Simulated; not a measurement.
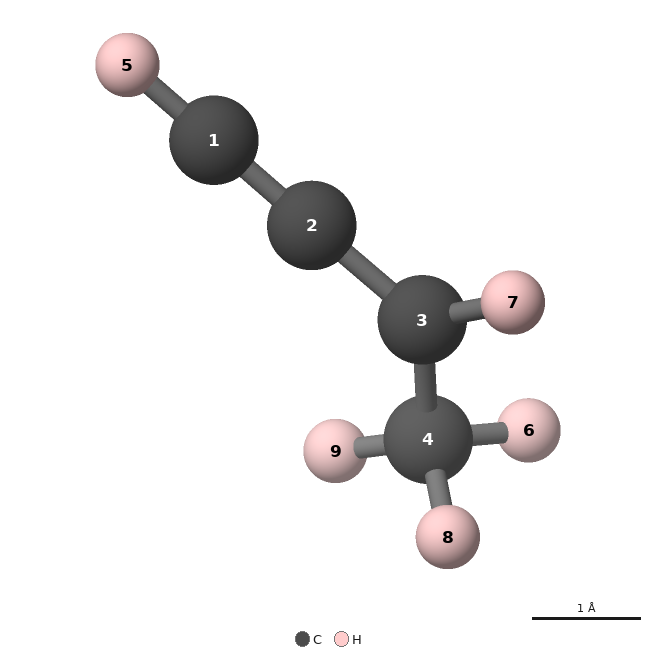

The atoms are numbered. Charge +1, singlet. Computed geometry: PBE0-D4/def2-TZVP optimisation. No frequency run is at hand to confirm it as a minimum.

What are the angles C2–C1–H5, C1–C2–C3, C2–C3–C4, C2–C3–H7, C4–C3–H7, C3–C4–H6, C3–C4–H9?

```
   angle  degrees
C2–C1–H5    180.0
C1–C2–C3    179.2
C2–C3–C4    125.1
C2–C3–H7    116.6
C4–C3–H7    118.3
C3–C4–H6    107.9
C3–C4–H9    115.1
```

The PBE0-D4/def2-TZVP run behind this (9 atoms in its input) took 14 s of wall time on 2 threads of Arm Neoverse V2. The host was shared with other jobs. The program was a development build.
